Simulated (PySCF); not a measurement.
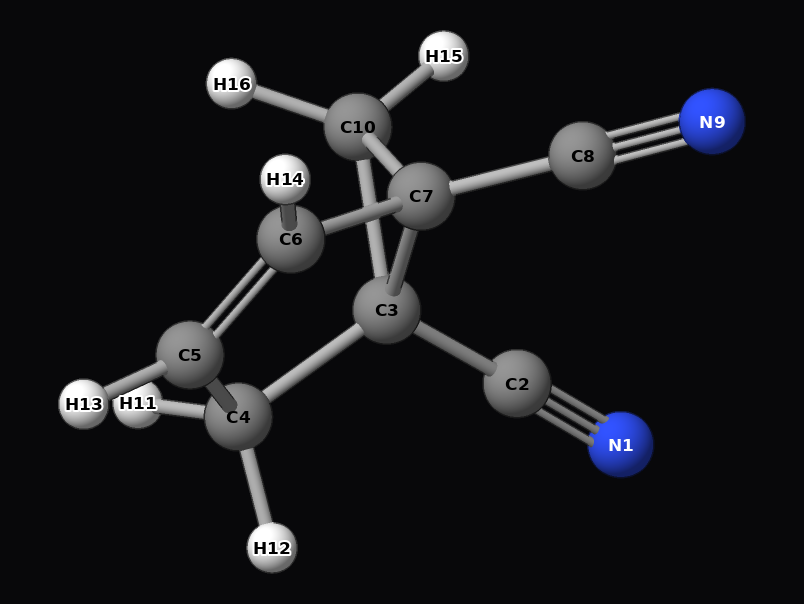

The questions are on ESP-fitted charges. The geometry was computed by an optimisation with GFN2-xTB. No frequency run is at hand to confirm it as a minimum. Level of theory: PBE0/pcSseg-1, gas phase (PySCF 2.14.0).

Which atom carries the highest charge (most positive or least negative)?

C8 (0.32 e).

And the lowest?

C10 (−0.49 e).

List the ESP-fitted charges.

```csv
atom,value (e)
N1,−0.43
C2,0.31
C3,0.13
C4,−0.29
C5,−0.03
C6,−0.45
C7,0.25
C8,0.32
N9,−0.44
C10,−0.49
H11,0.15
H12,0.15
H13,0.14
H14,0.24
H15,0.20
H16,0.22
```

Cost: the PBE0/pcSseg-1 NMR shielding run behind this (16 atoms in its input) took 62 s of wall time on one thread of Intel Xeon Platinum 8488C, with a peak memory of 0.88 GiB. The host was shared with other jobs, which can slow a run.
